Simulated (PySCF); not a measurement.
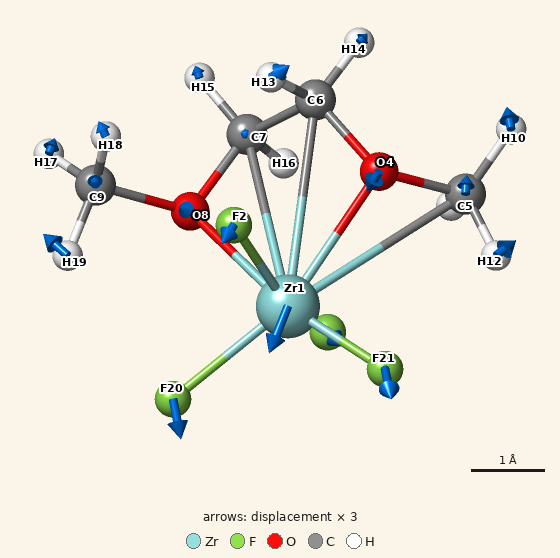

A relaxation of C4H10F4O2Zr. The starting structure is drawn; blue arrows show the displacements, 3 times their true length. The two geometries are superimposed by the best rigid fit.

The picture is a ball-and-stick view, seen from a free direction.

The start comes from GFN2-xTB. Its atoms were then displaced at random by about 0.03 Å.

All numbers below come from PBE0-D3(BJ)/def2-SVP geometry optimisation, gas phase in PySCF. 

**What did the optimiser do to the structure, and how much energy did it gain?**

The atom that moves furthest after the best rigid fit is the Zr atom (0.24 Å). Largest moves by element: Zr 0.24 Å, F 0.23 Å, H 0.17 Å, O 0.13 Å, C 0.10 Å. Near-neighbour distances that change, for instance: C–Zr 3.032 → 3.293 Å, C–Zr 2.953 → 3.194 Å, C–Zr 3.015 → 3.202 Å, O–Zr 2.249 → 2.383 Å. Bond angles that change, for instance: F–Zr–O 84.0° → 76.0°, Zr–O–C 109.9° → 117.7°, O–C–H 102.3° → 109.5°. Over 11 geometry steps the energy falls by 1.241 eV.

Timing: the PBE0-D3(BJ)/def2-SVP geometry optimisation behind this (21 atoms in its input) took 3.4 min on 2 threads of AMD EPYC 7B13, with a peak memory of 1.5 GiB. The host was shared with other jobs.
